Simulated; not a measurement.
## Be: geometry relaxation

Be (Fm-3m, 1 atom in the cell), computed with DFT, PBE, plane waves, PAW, no spin polarisation.

The structure was made by a generator, so it may or may not be a known phase.

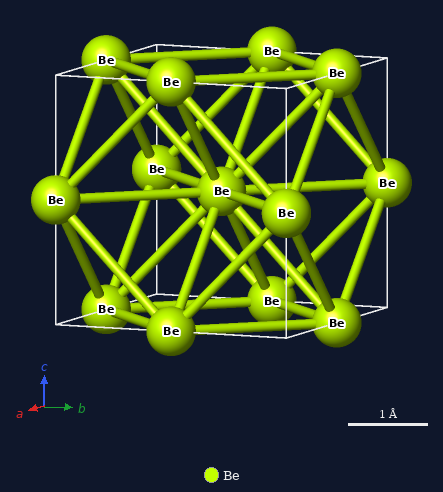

*The starting structure (ball-and-stick view of the cell 4 times as large as that of the calculation, set on its symmetry axes, seen slightly off an axis).*

Key numbers

| quantity | value |
| --- | --- |
| outcome | converged |
| space group (tolerance 0.01 Å) | Fm-3m (225) |
| electrons treated | 2 |
| free energy | −92.6885 eV |
| Fermi energy | 8.201 eV |
| gap on the k-point mesh | none (metallic) |
| pressure | −2.90 GPa |
| final volume | 8.11 Å³ |
| largest force (length of the vector) at the end | under 0.001 eV/Å |
| final cell | a = 2.255 Å, b = 2.255 Å, c = 2.255 Å, α = 120.00°, β = 120.00°, γ = 90.00° |
| hardware | 1 thread of Intel Xeon (Granite Rapids), 64 GiB of memory available, shared host |
| wall time | 26 s |
| peak memory | 0.74 GiB |

Remarks

Settings chosen away from the usual ones: scf.occupations.method set to fermi_dirac (from gaussian); scf.occupations.width set to 0.2 (from 0.1). These settings are looser than, or depart from, a standard set-up, so the numbers are not reference values for this system. The program warns: near-symmetries of the structure were not used.

The input
```yaml
crystal:
  lattice:
    - [-1.1274483765, 1.1274398169, 1.5944677418]
    - [1.1274483765, -1.1274398169, 1.5944677418]
    - [1.1274483765, 1.1274398169, -1.5944677418]
  atoms:
    - { symbol: Be, position: [0.5, 0.5, 0.0] }
basis:
  ecutwfc: 420
kpoints:
  mp_grid: { grid: [32, 32, 32] }
hamiltonian:
  xc: pbe
scf:
  occupations: { method: fermi_dirac, width: 0.2 }
output:
  forces: true
  eigenvalues: true
  stress: true
relax:
  adjacent_minimum: "off"
  f_tol: 0.01
  max_steps: 30
  cell: { stress_tol: 0.1, fix: [volume] }
```

Launched with:
```bash
dft run input.yaml --threads 1 --pin off --max-ram 2560MiB --backend cpu --events-out ev --progress --plain --runs-dir out
```

Log
```
Warning: 40 symmetry operations that the atoms keep within the bar at which the run's group was sought (crystal.symmetry.tolerance 1.0e-5, or twice it) were not taken beside the 8 unitary ones that the detection took (of a slab, those that keep its plane). If the more symmetric cell is meant, write the vectors of crystal.lattice to more decimals, or, with the positions in fractional coordinates, give it by lengths and angles (which lays the cell in the standard orientation, to which the deck's other Cartesian keys then refer), with the lengths that are meant to be equal typed equal, the angles likewise, and each angle that the symmetry fixes typed at its exact value (of a frozen-density pass: in the run whose state it reads). The detection then takes those 40 too, where the atoms keep them as a group. The lattice (crystal.lattice as typed, or as saved on a frozen-density pass laid at its state's geometry) misses each of them by more than the tolerance, the farthest off changing a squared length by the fraction 2.8e-5. The run does not impose them: its cell is that one, or, where this deck is also told that its lattice was moved onto its group, that cell laid onto the operations that were taken. If the cell is strained on purpose, what lies past the tolerance is rightly left out.
The last accepted step is kept in [file] (removed where the run ends without a failure and the disk answers)
Engine: dft, x86_64-unknown-linux-gnu
Pseudopotentials: kind: paw
Pseudopotential: Be, paw, valence charge 2, recommended cutoff 420 eV (normal), Be.paw
Functional definition: PBE
  parameter kappa = 0.804
  parameter beta = 0.06672455060314922
  exchange = pbe_x(kappa = kappa, mu = beta*pi^2/3)
  correlation = pbe_c(beta = beta)
Crystal: 1 atoms, lattice volume = 8.107 Å³
Basis set: ecut = 420 eV, 169 PW (Γ), exchange–correlation on 32×32×32 points (8 copies of the dense FFT grid, shifted against one another)
Bands: 5, of which v1, the nominal top of the filled ones, is band 1 counted from 1 (0 counted from 0)
Symmetry: 8 space group operations
k-points: 4505 of 32768
Non-local potential: Be, projectors of the file, l = 0: 2, l = 1: 2, l = 2: 1
PAW form: soft (Blöchl's): semilocal exchange-correlation on the pseudo side does not see the compensation charge
PAW one-centre angular grid: Be, 110 points (default); XC on 64 Gauss nodes
Initial density: superposition of atomic densities (neutral atoms: chi_scale 0, normalization atom), corrected by the library's trained network
Initial wavefunctions: pseudopotential atomic-orbital guess
Functional: x = pbe(κ = 0.804, μ = 0.2195149727645171), c = pbe(β = 0.06672455060314922)
SCF iter   1: F=—  HF=-92.688500 eV  |F-HF|=—  |Δ(HF+E_count)|=         —  Δρ=1.16e-3  dr2=4.81e-5  ethr=1.77e-3  ⟨swp⟩=4.2  Hψ=205119  notcnv=0
preconditioner: auto → none  [metal: Δε(μ)=0.177 eV  Ē_g=18.238 eV  σ=0.200 eV  W_gap=0.22  n_scr=0 (ndim 8)  ℏωp=18.4 eV  f_vac=0.000  D(μ)=0.12/eV (n_scr^D=0)]
SCF iter   2: F=—  HF=-92.688518 eV  |F-HF|=—  |Δ(HF+E_count)|=   1.85e-5  Δρ=6.00e-4  dr2=1.29e-5  ethr=2.40e-6  ⟨swp⟩=1.5  Hψ=60842  notcnv=0
iter 3 did not close the SCF: its close was put off for the readings that it lacked (scf_convergence_deferred on its scf_iter line)
SCF iter   3: F=-92.688507 eV  HF=-92.688507 eV  |F-HF|=3.09e-9  |Δ(HF+E_count)|=   1.11e-5  Δρ=7.61e-6  dr2=2.53e-9  ethr=6.44e-7  ⟨swp⟩=1.0  Hψ=22789  notcnv=0
iter 4 did not close the SCF: its close was put off for the readings that it lacked (scf_convergence_deferred on its scf_iter line)
SCF iter   4: F=-92.688507 eV  HF=-92.688507 eV  |F-HF|=4.61e-11  |Δ(HF+E_count)|=   1.52e-8  Δρ=1.22e-6  dr2=3.66e-11  ethr=1.27e-10  ⟨swp⟩=2.0  Hψ=28158  notcnv=0
iter 5 did not close the SCF: its close was put off for the readings that it lacked (scf_convergence_deferred on its scf_iter line)
SCF iter   5: F=-92.688507 eV  HF=-92.688507 eV  |F-HF|=5.12e-13  |Δ(HF+E_count)|=  4.79e-11  Δρ=1.19e-7  dr2=2.64e-13  ethr=1.83e-12  ⟨swp⟩=2.0  Hψ=27369  notcnv=0
SCF iter   6: F=-92.688507 eV  HF=-92.688507 eV  |F-HF|=7.11e-14  |Δ(HF+E_count)|=  5.54e-13  Δρ=2.47e-8  dr2=1.58e-14  ethr=1.00e-12  ⟨swp⟩=1.0  Hψ=54324  notcnv=0
SCF 1 converged in 6 iterations: F = -92.688507 eV  dr2 = 1.58e-14
  greatest PAW one-centre occupation: 0.347 electrons in one spin orbital (limit 2), on the Be atom at site 0 (counted from 0), in its partial waves of l = 0
relax step   1: F+E_penalty+E_count = -92.68850732 eV  Δ(F+E_penalty+E_count) = +0.000e0 eV  max|allowed force component| = 0.000e0 eV/Å  Δτ_max = 0.0000 Å  P = -2.904 GPa  Ω = 8.107 Å³  fix = [volume]  reactions: volume -2.904 GPa  (6 SCF iters, accepted)
Initial density: handed on by an earlier stage of this run
Initial wavefunctions: pseudopotential atomic-orbital guess (no wavefunctions were taken with the density)
iter 1 solved again at ethr=3.68e-10 eV; its pass at ethr=3.10e-3 eV (dr2=7.37e-9 eV) is discarded
SCF iter   1: F=—  HF=-92.688493 eV  |F-HF|=—  |Δ(HF+E_count)|=         —  Δρ=4.10e-7  dr2=5.16e-12  ethr=3.68e-10  ⟨swp⟩=3.1  Hψ=282928  notcnv=0
preconditioner: auto → none  [metal: Δε(μ)=0.177 eV  Ē_g=18.239 eV  σ=0.200 eV  W_gap=0.22  n_scr=0 (ndim 8)  ℏωp=18.4 eV  f_vac=0.000  D(μ)=0.12/eV (n_scr^D=0)]
SCF iter   2: F=-92.688507 eV  HF=-92.688507 eV  |F-HF|=1.39e-12  |Δ(HF+E_count)|=   1.44e-5  Δρ=1.92e-7  dr2=1.09e-12  ethr=1.00e-12  ⟨swp⟩=5.0  Hψ=107782  notcnv=0
SCF 2 converged in 2 iterations: F = -92.688507 eV  dr2 = 1.09e-12
relax step   2: F+E_penalty+E_count = -92.68850732 eV  Δ(F+E_penalty+E_count) = +8.242e-13 eV  max|allowed force component| = 0.000e0 eV/Å  Δτ_max = 0.0000 Å  P = -2.904 GPa  Ω = 8.107 Å³  fix = [volume]  reactions: volume -2.904 GPa  stress off target by 1.54e-3 GPa on what of the cell is left free  SCF on the basis re-selected at this cell (its energy is not comparable with the rows above)  (2 SCF iters)
basis re-selected at this cell: Δ(F+E_penalty+E_count) = +8.242e-13 eV, ΔP = +0.000 GPa vs the last step (what re-selecting the basis moved, of the pressure what is left beyond the Pulay correction that the steps carried, after the strain that the cell walked since its last selection, with what the two solves' SCF thresholds leave and, on support functions, any second-order correction that the steps lacked; it is no measure of the basis error at this ecutwfc). This SCF's stress stands 1.54e-3 GPa from its target on what of the cell is left free (relax.cell.stress_tol is 1.00e-1 GPa) and its largest allowed force component is 0.00e0 eV/Å (relax.f_tol is 1.00e-2 eV/Å): within both
SCF converged after 2 iterations
Free energy (F): -92.688507 eV
Harris-Foulkes:  -92.688507 eV  (|F-HF|=1.39e-12)
Internal energy: -92.671105 eV  (E = F + TS)
E sigma→0 (E₀):  -92.679806 eV
Entropy (-TS):   -0.017402 eV (-17.402 meV/atom)
Fermi energy:    8.201018 eV
--- Per-component energies (eV) ---
  E_band       = 5.910493
  E_kinetic    = 20.839658
  E_local      = 2.772855  (includes V_loc(G=0)·N_el)
  E_nonlocal   = 4.307208
  E_hartree    = 0.021129
  E_xc         = -19.666628
  E_vxc        = -20.656328  (∫ρ·V_xc dr)
  E_paw        = -59.539052  (= ΣΔE_a)
  E_vpaw       = -1.395158  (= ΣTr[D̂ρ^β])
  E_aug_tail   = -0.000001  (compensation charges beyond the density's cutoff)
  E_ewald      = -41.406274
  E_smearing   = -0.017402  (= −TS)
  E_closure    = 0.000000  (closes the sum)
  Σ components = -92.688507   (vs F -92.688507, Δ=0.00e0)
--- Forces (eV/Å), atoms counted from 1 ---
  atom   1  Be     0.00000000     0.00000000     0.00000000
  max |Σ_I F_I| component: 9.86e-32 eV/Å
--- Stress (GPa, compression-positive) ---
       -2.904109      -0.000000       0.000000
       -0.000000      -2.902191       0.000000
        0.000000       0.000000      -2.904889
  P = ⅓ Tr σ = -2.9037 GPa (-29.037 kbar)
--- Band table (eV; the first three rows and the last of 4505) ---
  k-point 0: bands = ["-3.3194", "27.3683", "27.3684", "27.3686", "36.9414"]
  k-point 1: bands = ["-3.2767", "27.1297", "27.1297", "27.3666", "35.9736"]
  k-point 2: bands = ["-3.1486", "26.4958", "26.4958", "27.3582", "34.4554"]
  k-point 4504: bands = ["5.7748", "12.1115", "17.7039", "17.7042", "23.3056"]
--- Relaxed structure (1 steps of the walk, 1 accepted, 1 SCFs on fresh bases) ---
  F+E_penalty+E_count = -92.68850732 eV   max|allowed force component| = 0.000e0 eV/Å   (the final SCF, on the basis selected at the relaxed cell)
  cell:  # Å, volume = 8.1071 Å³
    - [-1.1274483765, 1.1274398169, 1.5944677418]
    - [1.1274483765, -1.1274398169, 1.5944677418]
    - [1.1274483765, 1.1274398169, -1.5944677418]
  atoms:
    - { symbol: Be, position: [0.5, 0.5, 0.0] }
```

Trajectory as extended XYZ (Å, eV, eV/Å), 2 frames, from step=1 to step=2
```
1
Lattice="-1.1274 1.1274 1.5945 1.1274 -1.1274 1.5945 1.1274 1.1274 -1.5945" Properties=species:S:1:pos:R:3:forces:R:3 step=1 energy=-92.68851 pressure_GPa=-2.90
Be    0.0000    0.0000    1.5945    0.0000   0.0000   0.0000
1
Lattice="-1.1274 1.1274 1.5945 1.1274 -1.1274 1.5945 1.1274 1.1274 -1.5945" Properties=species:S:1:pos:R:3:forces:R:3 step=2 energy=-92.68851 pressure_GPa=-2.90
Be    0.0000    0.0000    1.5945    0.0000   0.0000   0.0000
```
